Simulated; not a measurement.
Single-point calculation, with input and output: LaGa$_{2}$

The run: single-point calculation of LaGa$_{2}$ (3 atoms in the cell). Method and program: DFT r2SCAN, scalar-relativistic, plane waves, PAW, no spin polarisation.

It belongs to a series of runs on one base structure; here: bands on a fine mesh, Fermi surface. Figures and captions count atoms from 1; the log counts them from 0 in places.

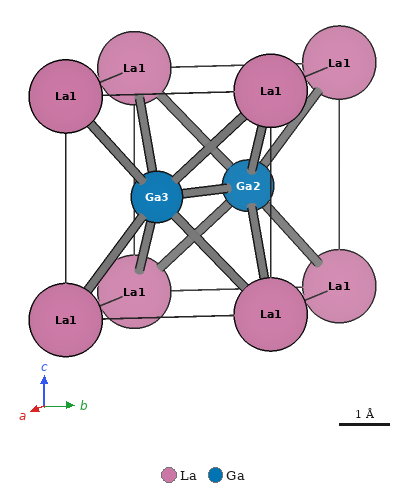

**Figure 1.** The structure (ball-and-stick view of the cell of the calculation, seen slightly off an axis; atoms are numbered from 1 in the order of the input). An atom can appear more than once, as a periodic image. Near neighbours in the periodic cell (some may lie outside the picture): La has 12 Ga at 3.35 Å; Ga has 3 Ga at 2.44 Å and 6 La at 3.35 Å.

Input
```yaml
crystal:
  lattice:
    - [4.2337748042, 0.0, 0.0]
    - [-2.1168874021, 3.6665565344, 0.0]
    - [0.0, 0.0, 4.5841707423]
  atoms:
    - { symbol: La, position: [0.0, 0.0, 0.0] }
    - { symbol: Ga, position: [0.3333333333, 0.6666666667, 0.5] }
    - { symbol: Ga, position: [0.6666666667, 0.3333333333, 0.5] }
basis:
  ecutwfc: 500
  ecutrho_ratio: 4
kpoints:
  mp_grid: { grid: [10, 10, 8] }
hamiltonian:
  xc: r2scan
scf:
  occupations: { method: gaussian, width: 0.05 }
output:
  forces: true
  stress: true
  eigenvalues: true
  eigenstates:
    nscf_kmesh: { grid: [16, 16, 14] }
    de_dk: true
    e_range: [-2.5, 2.5]
  write_density: true
  write_potential: true
  elf: true
  volumetric_format: npy
```

Launch command:
```bash
dft run input.yaml --threads 4 --pin off --max-ram 9216MiB --backend cpu --events-out ev --progress --plain --runs-dir out
```

Log
```
Engine: dft, aarch64-unknown-linux-gnu
Pseudopotentials: kind: paw
Pseudopotential: La, paw, valence charge 11, recommended cutoff 500 eV (meta_gga), La.paw
Pseudopotential: Ga, paw, valence charge 13, recommended cutoff 500 eV (meta_gga), Ga.paw
Functional definition: r2SCAN
  parameter k0 = 0.174
  parameter k1 = 0.065
  parameter a1 = 4.9479
  exchange = r2scan_x(k0 = k0, k1 = k1, a1 = a1)
  correlation = r2scan_c
Crystal: 3 atoms, lattice volume = 71.162 Å³
Basis set: ecut = 500 eV, 1835 PW (Γ), exchange–correlation on 128×128×144 points (64 copies of the dense FFT grid, shifted against one another)
Bands: 23, of which v1, the nominal top of the filled ones, is band 19 counted from 1 (18 counted from 0)
Symmetry: 24 space group operations
Space group: P6/mmm (ITA 191), of the structure as read, at distance tolerance 4.1e-5 Å
k-points: 70 of 800
Non-local potential: La, projectors of the file, l = 0: 3, l = 1: 2, l = 2: 2, l = 3: 3
Non-local potential: Ga, projectors of the file, l = 0: 2, l = 1: 2, l = 2: 3, l = 3: 1
PAW form: soft (Blöchl's): semilocal exchange-correlation on the pseudo side does not see the compensation charge
PAW frozen core: La, regenerated for the run's functional (the file was generated under x = pbe(κ = 0.804, μ = 0.2195149727645171), c = pbe(β = 0.06672455060314922))
PAW frozen core: Ga, regenerated for the run's functional (the file was generated under x = pbe(κ = 0.804, μ = 0.2195149727645171), c = pbe(β = 0.06672455060314922))
PAW one-centre angular grid: La, 974 points (default); XC on 160 Gauss nodes
PAW one-centre angular grid: Ga, 590 points (default); XC on 160 Gauss nodes
Initial density: superposition of atomic densities (neutral atoms: chi_scale 0, normalization atom), corrected by the library's trained network
Initial wavefunctions: pseudopotential atomic-orbital guess
Functional: x = r2scan, c = r2scan; τ floored in thin density (d = 2e-4 eV/Å³)
SCF iter   1: F=—  HF=-13847.635503 eV  |F-HF|=—  |Δ(HF+E_count)|=         —  Δρ=9.87e-3  dr2=1.56e-1  dr2_τ=7.15e-3  ethr=1.77e-3  ⟨swp⟩=5.4  Hψ=6924  notcnv=0
preconditioner: auto → Kerker (q_TF=auto, 2.447 Å⁻¹)  [metal: Δε(μ)=0.032 eV  Ē_g=14.762 eV  σ=0.050 eV  W_gap=0.34  n_scr=20 (ndim 8)  ℏωp=26.0 eV  f_vac=0.000  D(μ)=1.61/eV (n_scr^D=8)]
SCF iter   2: F=—  HF=-13847.668514 eV  |F-HF|=—  |Δ(HF+E_count)|=   3.30e-2  Δρ=4.84e-3  dr2=5.72e-2  dr2_τ=3.81e-4  ethr=4.23e-4  ⟨swp⟩=3.0  Hψ=3747  notcnv=0  defer=27
SCF iter   3: F=—  HF=-13847.657038 eV  |F-HF|=—  |Δ(HF+E_count)|=   1.15e-2  Δρ=3.01e-3  dr2=1.95e-2  dr2_τ=1.37e-4  ethr=1.55e-4  ⟨swp⟩=4.3  Hψ=3415  notcnv=0  defer=27
SCF iter   4: F=—  HF=-13847.652555 eV  |F-HF|=—  |Δ(HF+E_count)|=   4.48e-3  Δρ=8.46e-4  dr2=6.73e-4  dr2_τ=1.86e-5  ethr=5.28e-5  ⟨swp⟩=4.0  Hψ=3339  notcnv=0  defer=27
SCF iter   5: F=—  HF=-13847.652627 eV  |F-HF|=—  |Δ(HF+E_count)|=   7.23e-5  Δρ=2.65e-4  dr2=1.39e-4  dr2_τ=6.42e-7  ethr=1.82e-6  ⟨swp⟩=2.1  Hψ=3199  notcnv=0  defer=27
SCF iter   6: F=—  HF=-13847.652643 eV  |F-HF|=—  |Δ(HF+E_count)|=   1.59e-5  Δρ=9.81e-5  dr2=1.86e-5  dr2_τ=1.25e-7  ethr=3.76e-7  ⟨swp⟩=2.0  Hψ=2811  notcnv=0  defer=27
SCF iter   7: F=—  HF=-13847.652642 eV  |F-HF|=—  |Δ(HF+E_count)|=   1.26e-6  Δρ=3.37e-5  dr2=1.96e-6  dr2_τ=1.55e-8  ethr=5.02e-8  ⟨swp⟩=2.0  Hψ=2858  notcnv=0  defer=27
SCF iter   8: F=—  HF=-13847.652639 eV  |F-HF|=—  |Δ(HF+E_count)|=   2.44e-6  Δρ=1.12e-5  dr2=1.67e-7  dr2_τ=9.24e-10  ethr=5.30e-9  ⟨swp⟩=2.0  Hψ=2829  notcnv=0  defer=27
SCF iter   9: F=—  HF=-13847.652639 eV  |F-HF|=—  |Δ(HF+E_count)|=   3.67e-8  Δρ=3.22e-6  dr2=9.99e-9  dr2_τ=5.47e-11  ethr=4.52e-10  ⟨swp⟩=2.0  Hψ=2876  notcnv=0  defer=27
SCF iter  10: F=—  HF=-13847.652639 eV  |F-HF|=—  |Δ(HF+E_count)|=   4.98e-9  Δρ=3.08e-7  dr2=7.50e-11  dr2_τ=6.40e-13  ethr=2.70e-11  ⟨swp⟩=2.0  Hψ=2833  notcnv=0  defer=27
SCF iter  11: F=-13847.652639 eV  HF=-13847.652639 eV  |F-HF|=3.64e-12  |Δ(HF+E_count)|=  5.28e-11  Δρ=8.99e-8  dr2=4.48e-12  dr2_τ=4.40e-14  ethr=1.00e-12  ⟨swp⟩=8.7  Hψ=8815  notcnv=0
SCF 1 converged in 11 iterations: F = -13847.652639 eV  dr2 = 4.48e-12
  greatest PAW one-centre occupation: 0.993 electrons in one spin orbital (limit 2), on the Ga atom at site 2 (counted from 0), in its partial waves of l = 2
```

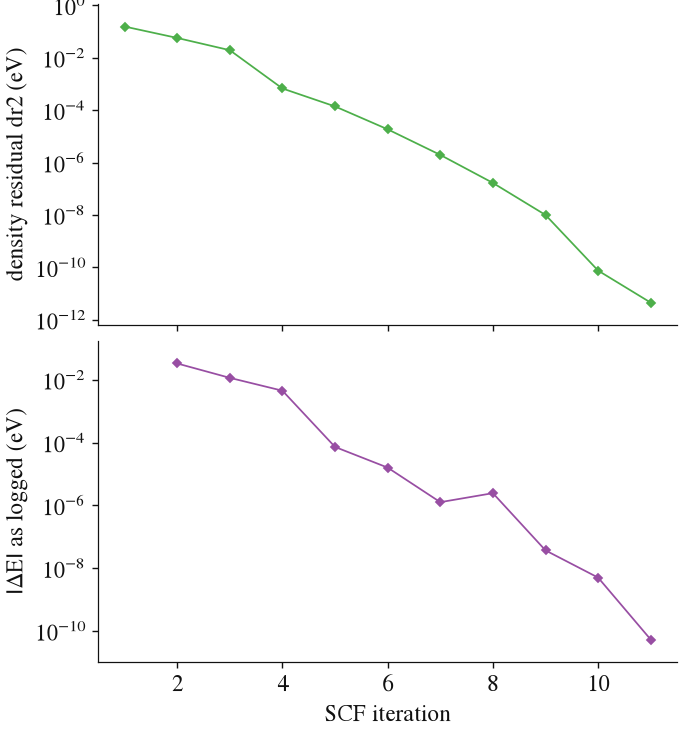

**Figure 2.** Convergence of the self-consistent field: density residual dr2 and size of the energy change against the SCF iteration. The residual falls at every step.

```
NSCF: frozen V_eff on 240 k-points
SCF converged after 11 iterations
Free energy (F): -13847.652639 eV
Harris-Foulkes:  -13847.652639 eV  (|F-HF|=3.64e-12)
Internal energy: -13847.650492 eV  (E = F + TS)
E sigma→0 (E₀):  -13847.651566 eV
Entropy (-TS):   -0.002147 eV (-0.716 meV/atom)
Fermi energy:    10.528543 eV
--- Per-component energies (eV) ---
  E_band       = -105.075124
  E_kinetic    = 423.095984
  E_local      = -4438.279640  (includes V_loc(G=0)·N_el)
  E_nonlocal   = 941.251770
  E_hartree    = 2068.692030
  E_xc         = -258.757607
  E_vxc        = -282.177328  (∫ρ·V_xc dr)
  E_paw        = -9438.487007  (= ΣΔE_a)
  E_vpaw       = -901.102140  (= ΣTr[D̂ρ^β])
  E_aug_tail   = -0.000092  (compensation charges beyond the density's cutoff)
  E_vtau       = 14.752263  (kinetic-family band-sum trace: ∫τ·v_τ [+ j·A + Jᵃ·Aᵃ] dr)
  E_ewald      = -3143.928302
  E_core_change = -1.237627  (= ΣΔE_core)
  E_smearing   = -0.002147  (= −TS)
  E_closure    = 0.000000  (closes the sum)
  Σ components = -13847.652639   (vs F -13847.652639, Δ=0.00e0)
--- Forces (eV/Å), atoms counted from 1 ---
  atom   1  La     0.00000000     0.00000000     0.00000000
  atom   2  Ga     0.00000000    -0.00000000     0.00000000
  atom   3  Ga    -0.00000000     0.00000000     0.00000000
  max |Σ_I F_I| component: 1.85e-17 eV/Å
--- Stress (GPa, compression-positive) ---
        2.370732       0.000000       0.000000
       -0.000000       2.370732       0.000000
        0.000000       0.000000      -1.492390
  P = ⅓ Tr σ = 1.0830 GPa (10.830 kbar)
--- Band table (eV; the first three rows and the last of 70) ---
  k-point 0: bands = ["-23.2194", "-6.5389", "-6.2921", "-6.2921", "-4.4210", "-4.3333", "-4.3333", "-4.2993", "-4.2993", "-4.1295", "-4.1295", "-4.0286", "-4.0286", "-3.9819", "0.9818", "10.0402", "10.0772", "10.0772", "10.3128", "11.4693", "12.6903", "12.6903", "12.9028"]
  k-point 1: bands = ["-23.2183", "-6.5778", "-6.2899", "-6.2899", "-4.4183", "-4.3333", "-4.3333", "-4.2999", "-4.2999", "-4.1338", "-4.1338", "-4.0244", "-4.0244", "-3.9809", "1.1150", "9.1296", "10.1685", "10.1685", "11.0683", "11.5502", "12.6175", "12.6175", "12.8843"]
  k-point 2: bands = ["-23.2157", "-6.6688", "-6.2847", "-6.2847", "-4.4123", "-4.3331", "-4.3331", "-4.3015", "-4.3015", "-4.1430", "-4.1430", "-4.0153", "-4.0153", "-3.9785", "1.4590", "8.0764", "10.4268", "10.4268", "11.7843", "11.8361", "12.3449", "12.3449", "12.8092"]
  k-point 69: bands = ["-23.1766", "-6.6285", "-6.5900", "-6.5200", "-4.5879", "-4.4129", "-4.3873", "-4.3501", "-4.1595", "-4.1249", "-4.0144", "-4.0014", "-3.9803", "-3.8035", "3.5818", "4.3874", "8.4021", "9.8538", "9.8956", "12.7784", "12.9012", "12.9031", "12.9374"]
--- Fermi surface from the table of eigenstates, both spin states counted (twice the sheets' area in a run without spin) ---
  How far the three rows differ hints at the mesh's error and does not bound it.
  reading                E - E_F (eV)   area (Å⁻²)  resistivity times mean free path along x, y, z (Ω·m²), under one mean free path over the surface
  by tetrahedra                0.0246       16.984  1.6284e-15  1.6284e-15  2.2810e-15
  by the states' slopes  not read: the table lacks a row of a band that the level cuts (widen output.eigenstates.e_range, raise output.eigenstates.top_band)
  on every second point        0.0380       15.917  1.7584e-15  1.7584e-15  2.3556e-15
```

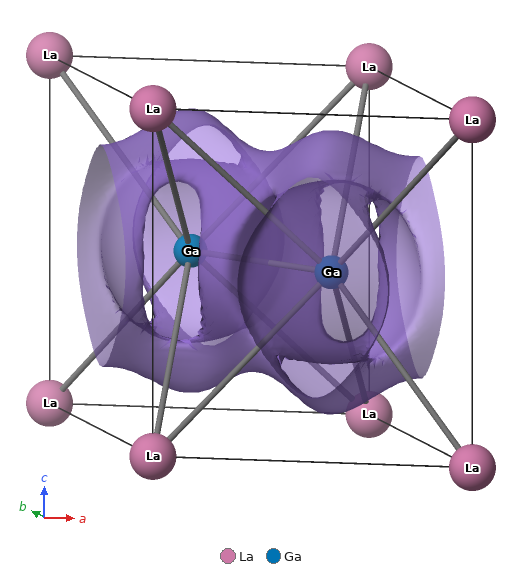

**Figure 3.** Isosurface of the ELF at 0.45 (purple), seen slightly off an axis. Only the valence region is drawn (cores and ρ < 0.01 e/Å³ removed). Sticks mark near contacts. The outline is the cell set on symmetry axes. Along the contacts the grid gives the following. Ga–Ga (2.44 Å): the ELF is about 0.55 at the midpoint; no localised pair between them. La–Ga (3.35 Å): the ELF is about 0.15 at the midpoint (no shared electron pair). The fields are those of the smooth PAW valence density.

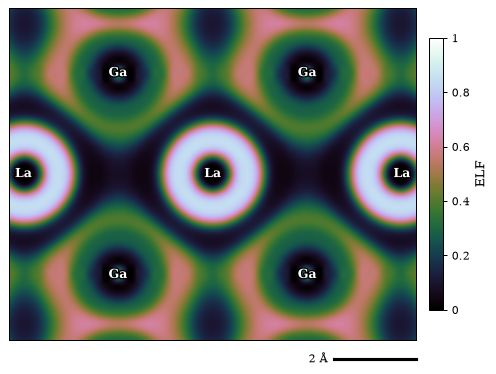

**Figure 4.** ELF on the (110) plane of the conventional cell. Atoms in the plane: La and Ga. La–Ga (3.35 Å): the ELF is about 0.15 at the midpoint (no localised pair between them). The strong features right at La lie inside the PAW spheres (semicore, d or f shells) and say nothing about bonding.

Key numbers

| quantity | value |
| --- | --- |
| outcome | converged |
| space group (tolerance 0.01 Å) | P6/mmm (191) |
| electrons treated | 37 |
| free energy | −13847.6526 eV |
| Fermi energy | 10.529 eV |
| gap on the k-point mesh | none (metallic) |
| pressure | 1.08 GPa |
| largest force (length of the vector) | under 0.001 eV/Å |
| hardware | 4 threads of Arm Neoverse V2, 112 GiB of memory available, shared host |
| wall time | 13 s (CPU time 49 s) |
| peak memory | 0.68 GiB |
